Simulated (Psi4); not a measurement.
BF2: single-point calculation

- system: BF2, multiplicity 2
- method: MP2/cc-pVTZ-F12, UHF (Psi4 1.11)

The geometry comes from this level: PBE0-D4/def2-TZVP.

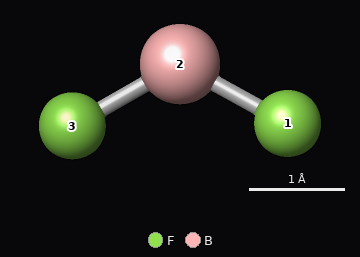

The input geometry (ball-and-stick view, seen on its broad side; atoms are numbered from 1 in the order of the input).

Summary

| quantity | value |
| --- | --- |
| outcome | converged |
| total energy | −224.330602 hartree |
| SCF energy | −223.726234 hartree |
| MP2 energy | −224.330602 hartree |
| correlation energy | −0.604369 hartree |
| basis functions | 159 |
| ⟨S²⟩ | 0.752 |
| hardware | 1 thread of Intel Xeon (Granite Rapids), 64 GiB of memory available, shared host |
| wall time | 28 s |
| peak memory | 1.3 GiB |

Settings chosen away from the usual ones: diis_max_vecs set to 3; df_scf_guess set to false; level_shift set to 5.0.

The input (job.py)
```python
import psi4

psi4.set_memory(1600000000)
psi4.set_num_threads(1)
psi4.set_output_file('bf2.out', False)

m = psi4.geometry("""
0 2
F
B 1 1.306127
F 2 1.306177 1 121.13842
symmetry c1
no_reorient
no_com
""")

psi4.set_options({
    'reference': 'uhf',
    'scf_type': 'pk',
    'freeze_core': True,
    'mp2_type': 'df',
    'diis_max_vecs': 3,
    'df_scf_guess': False,
    'level_shift': 5.0,
    'maxiter': 50,
})

result, w = psi4.energy("mp2/cc-pVTZ-F12", molecule=m, return_wfn=True)
print(f'mp2/cc-pVTZ-F12 energy: {result:.10f} Eh')
```

Launch command:
```bash
python job.py
```

What the program printed
```
Psi4 1.11 release

   => Loading Basis Set <=

    Name: CC-PVTZ-F12
    Role: ORBITAL
    Keyword: BASIS

         ---------------------------------------------------------
                                   SCF
                              UHF Reference
                        1 Threads,   1525 MiB Core
         ---------------------------------------------------------

  ==> Geometry <==

    Molecular point group: c1
    Full point group: Cs

    Geometry (in Angstrom), charge = 0, multiplicity = 2:

       Center              X                  Y                   Z               Mass
    ------------   -----------------  -----------------  -----------------  -----------------
         F           -0.433413394174     1.061623534352     0.000000000000    18.998403162730
         B           -0.433413394174    -0.244503465648     0.000000000000    11.009305360000
         F            0.684570313137    -0.919937241466     0.000000000000    18.998403162730

  Running in c1 symmetry.

  Rotational constants: A =      4.79437  B =      0.34283  C =      0.31995 [cm^-1]
  Rotational constants: A = 143731.65518  B =  10277.70947  C =   9591.83357 [MHz]
  Nuclear repulsion =   55.302287879686446

  Charge       = 0
  Multiplicity = 2
  Electrons    = 23
  Nalpha       = 12
  Nbeta        = 11

  ==> Algorithm <==

  SCF Algorithm Type is PK.
  DIIS enabled.
  MOM disabled.
  Fractional occupation disabled.
  Guess Type is SAD.
  Energy threshold   = 1.00e-08
  Density threshold  = 1.00e-08
  Integral threshold = 1.00e-12

  ==> Primary Basis <==

  Basis Set: CC-PVTZ-F12
    Blend: CC-PVTZ-F12
    Number of shells: 51
    Number of basis functions: 159
    Number of Cartesian functions: 186
    Spherical Harmonics?: true
    Max angular momentum: 3

  ==> Integral Setup <==

  Using integral reordering PK algorithm.
  Sizing the integral batches needed.
  Building batch lookup table.
   Calculation information:
      Number of atoms:                   3
      Number of AO shells:              51
      Number of primitives:            102
      Number of atomic orbitals:       186
      Number of basis functions:       159

      Integral cutoff                 1.00e-12
      Number of threads:                 1

	Batch   1 pq = [       0,   12720] index = [             0,80905560] size =     80905560
  Task number: 3
  Buffer size: 33750000
  Buffer per thread: 2
  We computed 868518 shell quartets total.
  Whereas there are 879801 unique shell quartets.

  ==> DiskJK: Disk-Based J/K Matrices <==

    J tasked:                  Yes
    K tasked:                  Yes
    wK tasked:                  No
    Memory [MiB]:             1144
    Schwarz Cutoff:          1E-12

  Minimum eigenvalue in the overlap matrix is 1.7013200797E-04.
  Reciprocal condition number of the overlap matrix is 2.5240674925E-05.
    Using symmetric orthogonalization.

  ==> Pre-Iterations <==

  SCF Guess: Superposition of Atomic Densities via on-the-fly atomic UHF (no occupation information).

   -------------------------
    Irrep   Nso     Nmo
   -------------------------
     A        159     159
   -------------------------
    Total     159     159
   -------------------------

  ==> Iterations <==

                        Total Energy        Delta E     RMS |[F,P]|

   @UHF iter SAD:  -222.81246131865890   -2.22812e+02   0.00000e+00
   @UHF iter   1:  -223.66818155978987   -8.55720e-01   2.57427e-03 ADIIS/DIIS
   @UHF iter   2:  -223.70618865374414   -3.80071e-02   1.72105e-03 ADIIS/DIIS
   @UHF iter   3:  -223.72536901745508   -1.91804e-02   1.49943e-04 ADIIS/DIIS
   @UHF iter   4:  -223.72613371633261   -7.64699e-04   4.53006e-05 DIIS
   @UHF iter   5:  -223.72622239423362   -8.86779e-05   1.50777e-05 DIIS
   @UHF iter   6:  -223.72623201314227   -9.61891e-06   6.09354e-06 DIIS
   @UHF iter   7:  -223.72623335906326   -1.34592e-06   2.45155e-06 DIIS
   @UHF iter   8:  -223.72623349884108   -1.39778e-07   1.23508e-06 DIIS
   @UHF iter   9:  -223.72623353356585   -3.47248e-08   6.21507e-07 DIIS
   @UHF iter  10:  -223.72623354243217   -8.86632e-09   2.50882e-07 DIIS
   @UHF iter  11:  -223.72623354477213   -2.33996e-09   1.21314e-07 DIIS
   @UHF iter  12:  -223.72623354533960   -5.67468e-10   5.56992e-08 DIIS
   @UHF iter  13:  -223.72623354543055   -9.09495e-11   3.07695e-08 DIIS
   @UHF iter  14:  -223.72623354545229   -2.17426e-11   1.66125e-08 DIIS
   @UHF iter  15:  -223.72623354545829   -5.99698e-12   8.31374e-09 DIIS
  Energy and wave function converged.

  ==> Post-Iterations <==

   @Spin Contamination Metric:   2.173768693E-03
   @S^2 Expected:                7.500000000E-01
   @S^2 Observed:                7.521737687E-01
   @S   Expected:                5.000000000E-01
   @S   Observed:                5.000000000E-01

    Orbital Energies [Eh]
    ---------------------

    Alpha Occupied:

       1A    -26.337214     2A    -26.337193     3A     -7.751899
       4A     -1.672334     5A     -1.643870     6A     -0.845752
       7A     -0.793562     8A     -0.755829     9A     -0.734363
      10A     -0.678968    11A     -0.678860    12A     -0.414720

    Alpha Virtual:

      13A      0.037643    14A      0.043336    15A      0.043849
      16A      0.054525    17A      0.110439    18A      0.166939
      19A      0.169157    20A      0.199814    21A      0.204924
      22A      0.207507    23A      0.207589    24A      0.219998
      25A      0.263466    26A      0.292054    27A      0.299500
      28A      0.382817    29A      0.425846    30A      0.515538
      31A      0.528016    32A      0.583535    33A      0.680482
      34A      0.688221    35A      0.792086    36A      0.811657
      37A      0.870506    38A      0.876690    39A      0.882479
      40A      0.885430    41A      0.906542    42A      0.914239
      43A      0.945479    44A      0.981537    45A      1.013939
      46A      1.044322    47A      1.050293    48A      1.111704
      49A      1.183301    50A      1.194089    51A      1.273602
      52A      1.392369    53A      1.440207    54A      1.489495
      55A      1.634802    56A      1.650124    57A      1.670827
      58A      1.690121    59A      1.760579    60A      1.790307
      61A      1.886477    62A      1.886754    63A      1.976298
      64A      2.051340    65A      2.136483    66A      2.146421
      67A      2.248847    68A      2.283384    69A      2.341335
      70A      2.445052    71A      3.176077    72A      3.228920
      73A      3.251932    74A      3.279994    75A      3.292296
      76A      3.312701    77A      3.376761    78A      3.410552
      79A      3.431757    80A      3.442950    81A      3.459149
      82A      3.470614    83A      3.501570    84A      3.566115
      85A      3.574842    86A      3.628704    87A      3.689211
      88A      3.794584    89A      3.832224    90A      4.144911
      91A      4.165746    92A      4.227190    93A      4.230334
      94A      4.302931    95A      4.465755    96A      4.578855
      97A      4.622946    98A      4.684203    99A      4.756153
     100A      4.779312   101A      4.784966   102A      4.910613
     103A      4.993445   104A      5.014767   105A      5.187827
     106A      5.211417   107A      5.216472   108A      5.251687
     109A      5.260444   110A      5.337088   111A      5.369362
     112A      5.390687   113A      5.714739   114A      5.986645
     115A      6.091822   116A      6.280347   117A      7.216698
     118A     11.293846   119A     11.298476   120A     11.298681
     121A     11.305365   122A     11.346013   123A     11.421510
     124A     11.443063   125A     11.492004   126A     11.582853
     127A     11.590297   128A     11.594244   129A     11.594504
     130A     11.685510   131A     11.764100   132A     12.017523
     133A     12.051657   134A     12.111774   135A     12.244663
     136A     12.943384   137A     13.101630   138A     13.209324
     139A     13.387753   140A     13.567887   141A     13.648122
     142A     13.648593   143A     13.683599   144A     13.886829
     145A     13.914323   146A     13.917793   147A     13.975448
     148A     13.996102   149A     14.131781   150A     14.660732
     151A     17.668268   152A     46.864776   153A     46.883541
     154A     46.942990   155A     46.978570   156A     47.845127
     157A     47.929392   158A     54.389010   159A     55.106957

    Beta Occupied:

       1A    -26.333721     2A    -26.333697     3A     -7.728369
       4A     -1.661229     5A     -1.633059     6A     -0.832776
       7A     -0.774182     8A     -0.732173     9A     -0.720255
      10A     -0.681905    11A     -0.669255

    Beta Virtual:

      12A      0.023868    13A      0.040635    14A      0.043888
      15A      0.045292    16A      0.114095    17A      0.152138
      18A      0.171713    19A      0.173120    20A      0.205637
      21A      0.207322    22A      0.208930    23A      0.209001
      24A      0.226491    25A      0.266729    26A      0.324116
      27A      0.348427    28A      0.401064    29A      0.432375
      30A      0.532378    31A      0.586621    32A      0.607616
      33A      0.695718    34A      0.706998    35A      0.796316
      36A      0.815828    37A      0.873314    38A      0.877500
      39A      0.884873    40A      0.892606    41A      0.925769
      42A      0.932172    43A      0.965303    44A      1.002076
      45A      1.028336    46A      1.058366    47A      1.073093
      48A      1.153126    49A      1.188752    50A      1.201960
      51A      1.282670    52A      1.405566    53A      1.443751
      54A      1.493940    55A      1.643906    56A      1.652927
      57A      1.702973    58A      1.719577    59A      1.775366
      60A      1.798823    61A      1.893274    62A      1.902214
      63A      1.982912    64A      2.066530    65A      2.144536
      66A      2.150803    67A      2.259429    68A      2.310557
      69A      2.350281    70A      2.463106    71A      3.182573
      72A      3.242761    73A      3.285080    74A      3.285969
      75A      3.303825    76A      3.329498    77A      3.382297
      78A      3.411073    79A      3.433937    80A      3.453977
      81A      3.465090    82A      3.482705    83A      3.509204
      84A      3.566433    85A      3.577988    86A      3.635964
      87A      3.695277    88A      3.806244    89A      3.846421
      90A      4.152571    91A      4.176496    92A      4.240140
      93A      4.242260    94A      4.311146    95A      4.468651
      96A      4.583320    97A      4.625220    98A      4.687173
      99A      4.762816   100A      4.787732   101A      4.793662
     102A      4.912744   103A      4.995424   104A      5.020258
     105A      5.194373   106A      5.216028   107A      5.237071
     108A      5.266499   109A      5.269132   110A      5.359171
     111A      5.382447   112A      5.393548   113A      5.724703
     114A      5.999010   115A      6.111100   116A      6.287341
     117A      7.224043   118A     11.295652   119A     11.299792
     120A     11.300403   121A     11.307220   122A     11.349174
     123A     11.424548   124A     11.446248   125A     11.495024
     126A     11.584463   127A     11.594523   128A     11.595577
     129A     11.598710   130A     11.688346   131A     11.767885
     132A     12.018808   133A     12.052902   134A     12.116741
     135A     12.250210   136A     12.948150   137A     13.105610
     138A     13.217780   139A     13.401568   140A     13.571006
     141A     13.650860   142A     13.652594   143A     13.686161
     144A     13.891896   145A     13.916801   146A     13.920736
     147A     13.982949   148A     14.004818   149A     14.137423
     150A     14.664984   151A     17.682478   152A     46.865291
     153A     46.884052   154A     46.945580   155A     46.981121
     156A     47.847378   157A     47.931656   158A     54.391367
     159A     55.109281

    Final Occupation by Irrep:
              A
    DOCC [    11 ]
    SOCC [     1 ]
    NA   [    12 ]
    NB   [    11 ]

  @UHF Final Energy:  -223.72623354545829

   => Energetics <=

    Nuclear Repulsion Energy =             55.3022878796864461
    One-Electron Energy =                -421.3118592572342322
    Two-Electron Energy =                 142.2833378320895008
    Total Energy =                       -223.7262335454582853

  UHF NO Occupations:
  HONO-2 :   10  A 1.9995958
  HONO-1 :   11  A 1.9994571
  HONO-0 :   12  A 1.0000000
  LUNO+0 :   13  A 0.0005429
  LUNO+1 :   14  A 0.0004042
  LUNO+2 :   15  A 0.0001061
  LUNO+3 :   16  A 0.0000129

Computation Completed

Properties will be evaluated at   0.000000,   0.000000,   0.000000 [a0]

Properties computed using the SCF density matrix

 Multipole Moments:

 ------------------------------------------------------------------------------------
     Multipole            Electronic (a.u.)      Nuclear  (a.u.)        Total (a.u.)
 ------------------------------------------------------------------------------------

 L = 1.  Multiply by 2.5417464519 to convert [e a0] to [Debye]
 Dipole X            :         -0.3730948            0.1763971           -0.1966977
 Dipole Y            :         -0.2103710            0.0995117           -0.1108593
 Dipole Z            :         -0.0000000            0.0000000           -0.0000000
 Magnitude           :                                                    0.2257870

 ------------------------------------------------------------------------------------

	total time  =         27 seconds =       0.45 minutes

  //>>>>>>>>>>>>>>>>>>>>>>>>>>>>>>>>>>>//
  //               DFMP2               //
  //<<<<<<<<<<<<<<<<<<<<<<<<<<<<<<<<<<<//

   => Loading Basis Set <=

    Name: (CC-PVTZ-F12 AUX)
    Role: RIFIT
    Keyword: DF_BASIS_MP2

	 --------------------------------------------------------
	                          DF-MP2
	      2nd-Order Density-Fitted Moller-Plesset Theory
	              UMP2 Wavefunction,   1 Threads

	 --------------------------------------------------------

	 --------------------------------------------------------
	                 NBF =   159, NAUX =   396
	 --------------------------------------------------------
	   CLASS    FOCC     OCC    AOCC    AVIR     VIR    FVIR
	   ALPHA       3      12       9     147     147       0
	    BETA       3      11       8     148     148       0
	 --------------------------------------------------------

	-----------------------------------------------------------
	 ==================> DF-MP2 Energies <====================
	-----------------------------------------------------------
	 Reference Energy          =    -223.7262335454582853 [Eh]
	 Singles Energy            =      -0.0000000000000000 [Eh]
	 Same-Spin Energy          =      -0.1588532274517950 [Eh]
	 Opposite-Spin Energy      =      -0.4455156792003683 [Eh]
	 Correlation Energy        =      -0.6043689066521634 [Eh]
	 Total Energy              =    -224.3306024521104405 [Eh]
	-----------------------------------------------------------
	 ================> DF-SCS-MP2 Energies <==================
	-----------------------------------------------------------
	 SCS Same-Spin Scale       =       0.3333333333333333 [-]
	 SCS Opposite-Spin Scale   =       1.2000000000000000 [-]
	 SCS Same-Spin Energy      =      -0.0529510758172650 [Eh]
	 SCS Opposite-Spin Energy  =      -0.5346188150404420 [Eh]
	 SCS Correlation Energy    =      -0.5875698908577069 [Eh]
	 SCS Total Energy          =    -224.3138034363159932 [Eh]
	-----------------------------------------------------------

	total time  =          0 seconds =       0.00 minutes
```

Standard output
```
mp2/cc-pVTZ-F12 energy: -224.3306024521 Eh
```
